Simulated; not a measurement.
## Run report: C₃H₁₂GaP, molecular dynamics (part 2 of 2)

Continued. System: C₃H₁₂GaP, SMILES [CH3][Ga-]([CH3])([CH3])[PH3+]. Method: RKS BLYP/6-31G*. The geometry comes from this level: PBE0-D4/def2-TZVP.

Geometry of the input (Å):
```
C  -0.4564  1.0152  -1.8109
Ga 0.3635  -0.1010  -0.3798
C  1.9401  0.6207  0.6004
C  0.1147  -2.0755  -0.4548
P  -1.4403  0.3932  1.5017
H  0.1545  0.9471  -2.7166
H  -0.5077  2.0712  -1.5345
H  -1.4622  0.6781  -2.0738
H  1.8302  1.6820  0.8369
H  2.1341  0.0786  1.5293
H  2.8322  0.5198  -0.0257
H  0.3352  -2.5573  0.5011
H  0.8007  -2.4982  -1.1956
H  -0.8981  -2.3542  -0.7561
H  -2.5386  1.2387  1.2297
H  -2.1760  -0.6659  2.0782
H  -1.0448  1.0072  2.7107
```

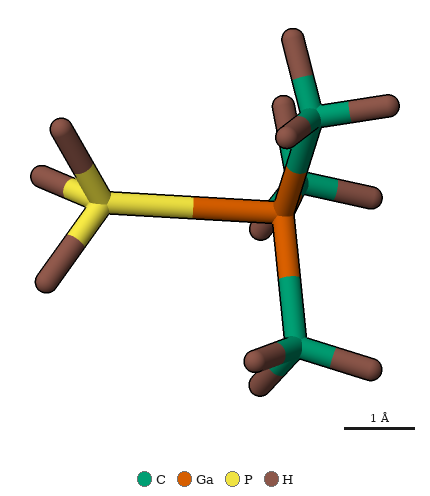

Figure 1. The geometry at step 14 of the log (stick view, seen at a tilt).

Trajectory as extended XYZ, continued:
```
17
Properties=species:S:1:pos:R:3:forces:R:3 step=7 time_fs=3.5 energy=-64964.11504 temperature=276.0
C    -0.4648    1.0152   -1.7946   -1.3384  -0.7595  -1.5277
Ga    0.3566   -0.0953   -0.3694    0.4155  -0.0909  -0.2469
C     1.9445    0.6096    0.5959    1.8765  -0.9169  -0.1882
C     0.1303   -2.0763   -0.4627    0.0718   0.1935   1.1264
P    -1.4335    0.3878    1.4740   -0.5197  -0.7686   1.8310
H     0.1041    0.8301   -2.7587   -0.2101   0.3504   0.7396
H    -0.4172    2.0954   -1.5394   -0.3313  -0.2728  -0.3214
H    -1.5544    0.6380   -2.0816    1.7001   1.0087   0.7173
H     1.9688    1.6548    0.8241   -0.5443   1.1732   0.5686
H     2.1606    0.0267    1.5402   -0.0371   0.4271  -0.6663
H     2.8947    0.5731   -0.0581   -1.0241  -0.5814   0.5453
H     0.2527   -2.5473    0.5433    0.1375   0.0726  -0.4630
H     0.8206   -2.5210   -1.1742    0.2964  -0.2793  -0.2742
H    -0.8874   -2.2548   -0.7723   -0.7135  -0.3920  -0.3993
H    -2.5436    1.2426    1.2967   -0.4000   0.0652  -0.2141
H    -2.1844   -0.7750    2.1466    0.7635   1.3698  -0.6376
H    -1.0217    1.0966    2.7016   -0.1427  -0.5993  -0.5895
17
Properties=species:S:1:pos:R:3:forces:R:3 step=8 time_fs=4.0 energy=-64964.10673 temperature=271.5
C    -0.4670    1.0146   -1.7933   -1.2378  -0.7048  -1.5259
Ga    0.3556   -0.0945   -0.3679    0.4487  -0.0797  -0.2677
C     1.9465    0.6070    0.5951    1.8869  -0.3784  -0.0807
C     0.1327   -2.0761   -0.4630   -0.1473   0.0873   0.9618
P    -1.4326    0.3868    1.4705   -0.6250  -0.6867   1.9211
H     0.0955    0.8158   -2.7598   -0.1904   0.3870   0.7653
H    -0.4067    2.0983   -1.5422   -0.3573  -0.3636  -0.3555
H    -1.5535    0.6402   -2.0770    1.6088   1.0088   0.7190
H     1.9844    1.6657    0.8278   -0.5906   0.6775   0.4805
H     2.1642    0.0223    1.5369   -0.0313   0.4240  -0.6452
H     2.8957    0.5765   -0.0584   -1.0028  -0.6305   0.5088
H     0.2420   -2.5457    0.5468    0.1523   0.0734  -0.5132
H     0.8275   -2.5274   -1.1751    0.1510  -0.2004  -0.1323
H    -0.8952   -2.2443   -0.7787   -0.3870  -0.3662  -0.3217
H    -2.5486    1.2447    1.3046   -0.3231  -0.0129  -0.2257
H    -2.1798   -0.7801    2.1517    0.7832   1.4131  -0.6640
H    -1.0195    1.1053    2.6964   -0.1384  -0.6479  -0.6247
17
Properties=species:S:1:pos:R:3:forces:R:3 step=9 time_fs=4.5 energy=-64964.11441 temperature=275.3
C    -0.4694    1.0139   -1.7923   -1.0752  -0.6248  -1.4658
Ga    0.3547   -0.0937   -0.3665    0.4788  -0.0638  -0.2874
C     1.9487    0.6042    0.5942    1.8389   0.1906   0.0284
C     0.1352   -2.0760   -0.4631   -0.3766  -0.0168   0.7465
P    -1.4318    0.3857    1.4672   -0.7286  -0.5802   1.9646
H     0.0865    0.8023   -2.7590   -0.1469   0.4116   0.7472
H    -0.3971    2.1003   -1.5458   -0.3766  -0.4329  -0.3775
H    -1.5487    0.6449   -2.0707    1.4265   0.9708   0.6948
H     1.9985    1.6782    0.8327   -0.6376   0.1638   0.3791
H     2.1677    0.0190    1.5320   -0.0190   0.3941  -0.5794
H     2.8943    0.5784   -0.0575   -0.9289  -0.6663   0.4374
H     0.2317   -2.5439    0.5491    0.1678   0.0611  -0.5331
H     0.8348   -2.5343   -1.1763   -0.0059  -0.1104   0.0183
H    -0.9038   -2.2347   -0.7859   -0.0381  -0.3413  -0.2323
H    -2.5545    1.2467    1.3119   -0.2337  -0.0968  -0.2359
H    -2.1733   -0.7819    2.1553    0.7809   1.4191  -0.6711
H    -1.0176    1.1124    2.6898   -0.1258  -0.6782  -0.6337
17
Properties=species:S:1:pos:R:3:forces:R:3 step=10 time_fs=5.0 energy=-64964.13102 temperature=283.7
C    -0.4721    1.0130   -1.7915   -0.8419  -0.5203  -1.3474
Ga    0.3538   -0.0929   -0.3650    0.5062  -0.0441  -0.3053
C     1.9514    0.6016    0.5933    1.7286   0.7361   0.1303
C     0.1375   -2.0759   -0.4630   -0.5952  -0.1068   0.5020
P    -1.4311    0.3846    1.4640   -0.8253  -0.4547   1.9621
H     0.0771    0.7899   -2.7565   -0.0817   0.4224   0.6855
H    -0.3884    2.1013   -1.5503   -0.3881  -0.4755  -0.3866
H    -1.5405    0.6519   -2.0628    1.1455   0.8929   0.6436
H     2.0111    1.6910    0.8384   -0.6808  -0.3150   0.2755
H     2.1712    0.0165    1.5258   -0.0008   0.3385  -0.4721
H     2.8907    0.5787   -0.0555   -0.8028  -0.6883   0.3313
H     0.2218   -2.5420    0.5501    0.1833   0.0361  -0.5219
H     0.8421   -2.5415   -1.1774   -0.1605  -0.0170   0.1649
H    -0.9126   -2.2259   -0.7936    0.2992  -0.3212  -0.1406
H    -2.5609    1.2486    1.3187   -0.1381  -0.1820  -0.2457
H    -2.1650   -0.7803    2.1572    0.7573   1.3884  -0.6586
H    -1.0160    1.1179    2.6816   -0.1050  -0.6897  -0.6170
17
Properties=species:S:1:pos:R:3:forces:R:3 step=11 time_fs=5.5 energy=-64964.15004 temperature=293.4
C    -0.4749    1.0121   -1.7911   -0.5272  -0.3915  -1.1717
Ga    0.3529   -0.0921   -0.3636    0.5313  -0.0216  -0.3204
C     1.9544    0.5991    0.5925    1.5533   1.2241   0.2221
C     0.1397   -2.0758   -0.4628   -0.7886  -0.1748   0.2473
P    -1.4304    0.3835    1.4609   -0.9090  -0.3140   1.9135
H     0.0675    0.7785   -2.7523    0.0019   0.4180   0.5819
H    -0.3806    2.1012   -1.5558   -0.3910  -0.4880  -0.3828
H    -1.5295    0.6610   -2.0533    0.7575   0.7734   0.5641
H     2.0221    1.7031    0.8448   -0.7158  -0.7267   0.1770
H     2.1747    0.0150    1.5184    0.0224   0.2594  -0.3285
H     2.8852    0.5774   -0.0527   -0.6260  -0.6968   0.1913
H     0.2123   -2.5400    0.5499    0.1980  -0.0003  -0.4803
H     0.8490   -2.5487   -1.1782   -0.3010   0.0726   0.2964
H    -0.9207   -2.2179   -0.8016    0.5997  -0.3078  -0.0542
H    -2.5676    1.2500    1.3249   -0.0417  -0.2640  -0.2555
H    -2.1548   -0.7753    2.1575    0.7122   1.3199  -0.6254
H    -1.0147    1.1218    2.6719   -0.0761  -0.6820  -0.5750
17
Properties=species:S:1:pos:R:3:forces:R:3 step=12 time_fs=6.0 energy=-64964.16549 temperature=301.2
C    -0.4779    1.0111   -1.7909   -0.1236  -0.2401  -0.9429
Ga    0.3520   -0.0913   -0.3622    0.5546   0.0024  -0.3320
C     1.9577    0.5968    0.5917    1.3148   1.6374   0.3050
C     0.1418   -2.0757   -0.4626   -0.9490  -0.2163  -0.0020
P    -1.4297    0.3823    1.4580   -0.9734  -0.1595   1.8173
H     0.0579    0.7680   -2.7467    0.0995   0.3980   0.4405
H    -0.3737    2.0999   -1.5621   -0.3844  -0.4682  -0.3666
H    -1.5167    0.6720   -2.0425    0.2585   0.6128   0.4570
H     2.0313    1.7135    0.8517   -0.7391  -1.0564   0.0875
H     2.1782    0.0140    1.5103    0.0492   0.1605  -0.1564
H     2.8782    0.5744   -0.0495   -0.4027  -0.6929   0.0199
H     0.2033   -2.5380    0.5485    0.2111  -0.0462  -0.4106
H     0.8552   -2.5557   -1.1782   -0.4183   0.1525   0.4048
H    -0.9274   -2.2106   -0.8098    0.8470  -0.3012   0.0216
H    -2.5745    1.2507    1.3305    0.0505  -0.3392  -0.2655
H    -2.1430   -0.7672    2.1563    0.6444   1.2111  -0.5693
H    -1.0135    1.1240    2.6609   -0.0391  -0.6547  -0.5082
17
Properties=species:S:1:pos:R:3:forces:R:3 step=13 time_fs=6.5 energy=-64964.17235 temperature=304.7
C    -0.4809    1.0100   -1.7909    0.3649  -0.0721  -0.6708
Ga    0.3511   -0.0905   -0.3608    0.5765   0.0263  -0.3395
C     1.9613    0.5948    0.5909    1.0220   1.9685   0.3824
C     0.1437   -2.0756   -0.4624   -1.0733  -0.2301  -0.2328
P    -1.4292    0.3812    1.4553   -1.0126   0.0091   1.6714
H     0.0486    0.7585   -2.7401    0.2051   0.3626   0.2677
H    -0.3678    2.0974   -1.5694   -0.3679  -0.4153  -0.3388
H    -1.5033    0.6845   -2.0305   -0.3419   0.4167   0.3260
H     2.0388    1.7214    0.8587   -0.7488  -1.3003   0.0086
H     2.1818    0.0134    1.5018    0.0776   0.0476   0.0331
H     2.8702    0.5697   -0.0462   -0.1421  -0.6783  -0.1768
H     0.1948   -2.5360    0.5461    0.2218  -0.0989  -0.3172
H     0.8603   -2.5624   -1.1773   -0.5056   0.2184   0.4843
H    -0.9320   -2.2040   -0.8179    1.0322  -0.3006   0.0832
H    -2.5812    1.2507    1.3354    0.1343  -0.4044  -0.2757
H    -2.1296   -0.7562    2.1538    0.5520   1.0584  -0.4877
H    -1.0125    1.1247    2.6487    0.0058  -0.6076  -0.4175
17
Properties=species:S:1:pos:R:3:forces:R:3 step=14 time_fs=7.0 energy=-64964.16807 temperature=302.6
C    -0.4837    1.0089   -1.7910    0.9120   0.0983  -0.3731
Ga    0.3503   -0.0897   -0.3594    0.5974   0.0489  -0.3423
C     1.9651    0.5933    0.5903    0.6924   2.2138   0.4574
C     0.1453   -2.0757   -0.4622   -1.1613  -0.2170  -0.4340
P    -1.4287    0.3800    1.4526   -1.0211   0.1937   1.4739
H     0.0397    0.7499   -2.7328    0.3110   0.3135   0.0727
H    -0.3627    2.0940   -1.5774   -0.3412  -0.3303  -0.3010
H    -1.4908    0.6979   -2.0178   -1.0105   0.1990   0.1810
H     2.0445    1.7261    0.8658   -0.7440  -1.4604  -0.0591
H     2.1857    0.0129    1.4933    0.1052  -0.0714   0.2258
H     2.8619    0.5635   -0.0434    0.1400  -0.6547  -0.3882
H     0.1868   -2.5344    0.5430    0.2295  -0.1552  -0.2062
H     0.8643   -2.5685   -1.1752   -0.5589   0.2671   0.5317
H    -0.9341   -2.1982   -0.8258    1.1512  -0.3050   0.1286
H    -2.5876    1.2497    1.3397    0.2067  -0.4573  -0.2858
H    -2.1149   -0.7427    2.1501    0.4333   0.8578  -0.3774
H    -1.0114    1.1239    2.6354    0.0582  -0.5410  -0.3042
17
Properties=species:S:1:pos:R:3:forces:R:3 step=15 time_fs=7.5 energy=-64964.15470 temperature=296.0
C    -0.4865    1.0078   -1.7912    1.4596   0.2482  -0.0769
Ga    0.3495   -0.0889   -0.3580    0.6180   0.0686  -0.3399
C     1.9690    0.5922    0.5897    0.3530   2.3687   0.5299
C     0.1467   -2.0757   -0.4621   -1.2138  -0.1797  -0.5947
P    -1.4283    0.3788    1.4501   -0.9947   0.3967   1.2238
H     0.0316    0.7420   -2.7253    0.4085   0.2536  -0.1322
H    -0.3585    2.0898   -1.5862   -0.3048  -0.2156  -0.2552
H    -1.4806    0.7119   -2.0047   -1.6803  -0.0170   0.0381
H     2.0484    1.7273    0.8727   -0.7246  -1.5401  -0.1152
H     2.1897    0.0123    1.4854    0.1288  -0.1865   0.4050
H     2.8539    0.5556   -0.0415    0.4195  -0.6240  -0.5972
H     0.1794   -2.5331    0.5394    0.2337  -0.2110  -0.0855
H     0.8669   -2.5740   -1.1718   -0.5754   0.2966   0.5454
H    -0.9335   -2.1930   -0.8335    1.2028  -0.3132   0.1564
H    -2.5935    1.2476    1.3434    0.2652  -0.4962  -0.2954
H    -2.0991   -0.7271    2.1455    0.2867   0.6063  -0.2356
H    -1.0102    1.1218    2.6214    0.1177  -0.4555  -0.1706
17
Properties=species:S:1:pos:R:3:forces:R:3 step=16 time_fs=8.0 energy=-64964.13976 temperature=288.7
C    -0.4889    1.0068   -1.7914    1.9186   0.3478   0.1845
Ga    0.3487   -0.0881   -0.3567    0.6386   0.0845  -0.3322
C     1.9730    0.5915    0.5892    0.0379   2.4254   0.5948
C     0.1479   -2.0758   -0.4622   -1.2319  -0.1220  -0.7046
P    -1.4280    0.3777    1.4477   -0.9311   0.6194   0.9227
H     0.0245    0.7348   -2.7182    0.4880   0.1873  -0.3320
H    -0.3550    2.0851   -1.5956   -0.2597  -0.0766  -0.2037
H    -1.4745    0.7258   -1.9914   -2.2520  -0.2005  -0.0822
H     2.0506    1.7249    0.8794   -0.6909  -1.5412  -0.1588
H     2.1941    0.0112    1.4785    0.1452  -0.2869   0.5529
H     2.8469    0.5463   -0.0410    0.6662  -0.5870  -0.7818
H     0.1725   -2.5323    0.5355    0.2340  -0.2618   0.0354
H     0.8682   -2.5788   -1.1672   -0.5542   0.3055   0.5252
H    -0.9300   -2.1887   -0.8407    1.1873  -0.3243   0.1653
H    -2.5987    1.2443    1.3463    0.3082  -0.5199  -0.3043
H    -2.0827   -0.7101    2.1404    0.1127   0.3033  -0.0608
H    -1.0087    1.1186    2.6070    0.1831  -0.3530  -0.0204
17
Properties=species:S:1:pos:R:3:forces:R:3 step=17 time_fs=8.5 energy=-64964.13404 temperature=286.1
C    -0.4909    1.0059   -1.7916    2.1874   0.3704   0.3788
Ga    0.3479   -0.0873   -0.3553    0.6600   0.0956  -0.3191
C     1.9770    0.5914    0.5889   -0.2167   2.3721   0.6422
C     0.1489   -2.0759   -0.4623   -1.2158  -0.0484  -0.7535
P    -1.4278    0.3766    1.4454   -0.8307   0.8599   0.5769
H     0.0185    0.7279   -2.7118    0.5401   0.1202  -0.5105
H    -0.3521    2.0801   -1.6054   -0.2078   0.0789  -0.1496
H    -1.4737    0.7392   -1.9784   -2.6136  -0.3220  -0.1611
H     2.0511    1.7188    0.8857   -0.6436  -1.4630  -0.1885
H     2.1989    0.0094    1.4728    0.1514  -0.3621   0.6535
H     2.8416    0.5355   -0.0423    0.8476  -0.5431  -0.9171
H     0.1662   -2.5321    0.5318    0.2303  -0.3031   0.1462
H     0.8681   -2.5828   -1.1613   -0.4955   0.2935   0.4722
H    -0.9237   -2.1851   -0.8476    1.1053  -0.3377   0.1546
H    -2.6033    1.2397    1.3484    0.3346  -0.5280  -0.3118
H    -2.0660   -0.6923    2.1351   -0.0854  -0.0466   0.1456
H    -1.0068    1.1146    2.5926    0.2525  -0.2366   0.1412
17
Properties=species:S:1:pos:R:3:forces:R:3 step=18 time_fs=9.0 energy=-64964.14596 temperature=292.4
C    -0.4925    1.0050   -1.7917    2.1894   0.3044   0.4844
Ga    0.3471   -0.0865   -0.3540    0.6825   0.1013  -0.3012
C     1.9810    0.5917    0.5887   -0.3805   2.1946   0.6589
C     0.1495   -2.0760   -0.4627   -1.1650   0.0362  -0.7334
P    -1.4276    0.3756    1.4430   -0.6981   1.1104   0.1998
H     0.0138    0.7214   -2.7067    0.5571   0.0587  -0.6517
H    -0.3497    2.0754   -1.6157   -0.1522   0.2397  -0.0962
H    -1.4792    0.7518   -1.9657   -2.6784  -0.3645  -0.1898
H     2.0501    1.7091    0.8915   -0.5832  -1.3023  -0.2013
H     2.2040    0.0068    1.4688    0.1453  -0.4039   0.6954
H     2.8382    0.5235   -0.0459    0.9365  -0.4896  -0.9811
H     0.1604   -2.5326    0.5284    0.2227  -0.3307   0.2373
H     0.8669   -2.5862   -1.1542   -0.4009   0.2608   0.3890
H    -0.9147   -2.1823   -0.8540    0.9579  -0.3529   0.1232
H    -2.6070    1.2339    1.3499    0.3436  -0.5202  -0.3175
H    -2.0495   -0.6746    2.1301   -0.2998  -0.4311   0.3771
H    -1.0042    1.1100    2.5785    0.3231  -0.1111   0.3069
17
Properties=species:S:1:pos:R:3:forces:R:3 step=19 time_fs=9.5 energy=-64964.17583 temperature=307.5
C    -0.4937    1.0042   -1.7917    1.9094   0.1624   0.4979
Ga    0.3464   -0.0857   -0.3526    0.7062   0.1013  -0.2790
C     1.9849    0.5925    0.5886   -0.4369   1.8800   0.6323
C     0.1500   -2.0762   -0.4631   -1.0790   0.1269  -0.6395
P    -1.4275    0.3747    1.4408   -0.5429   1.3551  -0.1867
H     0.0105    0.7150   -2.7031    0.5340   0.0087  -0.7423
H    -0.3476    2.0712   -1.6261   -0.0964   0.3914  -0.0468
H    -1.4911    0.7636   -1.9535   -2.4227  -0.3324  -0.1745
H     2.0477    1.6964    0.8968   -0.5111  -1.0543  -0.1937
H     2.2094    0.0031    1.4664    0.1260  -0.4080   0.6742
H     2.8371    0.5103   -0.0518    0.9184  -0.4226  -0.9598
H     0.1552   -2.5340    0.5256    0.2114  -0.3412   0.3004
H     0.8646   -2.5889   -1.1462   -0.2738   0.2091   0.2798
H    -0.9034   -2.1803   -0.8602    0.7479  -0.3697   0.0707
H    -2.6099    1.2269    1.3506    0.3351  -0.4965  -0.3209
H    -2.0337   -0.6580    2.1261   -0.5169  -0.8275   0.6207
H    -1.0009    1.1052    2.5651    0.3912   0.0172   0.4674
17
Properties=species:S:1:pos:R:3:forces:R:3 step=20 time_fs=10.0 energy=-64964.21446 temperature=327.1
C    -0.4944    1.0034   -1.7916    1.4037  -0.0215   0.4324
Ga    0.3457   -0.0849   -0.3513    0.7310   0.0957  -0.2538
C     1.9887    0.5937    0.5886   -0.3883   1.4212   0.5544
C     0.1502   -2.0762   -0.4637   -0.9576   0.2185  -0.4731
P    -1.4274    0.3738    1.4385   -0.3798   1.5693  -0.5514
H     0.0084    0.7087   -2.7013    0.4696  -0.0248  -0.7740
H    -0.3458    2.0680   -1.6367   -0.0447   0.5182  -0.0044
H    -1.5089    0.7746   -1.9417   -1.8975  -0.2484  -0.1329
H     2.0441    1.6811    0.9017   -0.4289  -0.7159  -0.1621
H     2.2152   -0.0015    1.4656    0.0945  -0.3746   0.5934
H     2.8381    0.4960   -0.0600    0.7967  -0.3382  -0.8525
H     0.1505   -2.5362    0.5235    0.1967  -0.3329   0.3301
H     0.8618   -2.5912   -1.1376   -0.1199   0.1415   0.1507
H    -0.8904   -2.1793   -0.8662    0.4809  -0.3880  -0.0023
H    -2.6120    1.2186    1.3505    0.3091  -0.4576  -0.3218
H    -2.0191   -0.6433    2.1235   -0.7176  -1.2029   0.8556
H    -0.9967    1.1003    2.5528    0.4521   0.1405   0.6119
```

Results in brief:

| quantity | value |
| --- | --- |
| outcome | finished |
| mean temperature over the second half | 299 K |
| trajectory | 20 steps, 10 fs |
| ensemble | nvt_nose_hoover |
| temperature in the input | 500 K |
| time step | 0.5 fs |
| potential energy (last step) | −64964.2149 eV |
| SCF solution under orbital rotations (last step) | stable |
| largest force (length of the vector) (last step) | 1.918 eV/Å |
| dipole moment (last step) | 3.28 D |
| hardware | 4 threads of Arm Neoverse V2, 23 GiB of memory available, shared host |
| wall time | 41 s (CPU time 2.6 min) |
| peak memory | 0.77 GiB |

Remarks:

So short a trajectory is not equilibrated. The mean temperature stays far from the 500 K of the thermostat over the second half: the run isn't equilibrated.
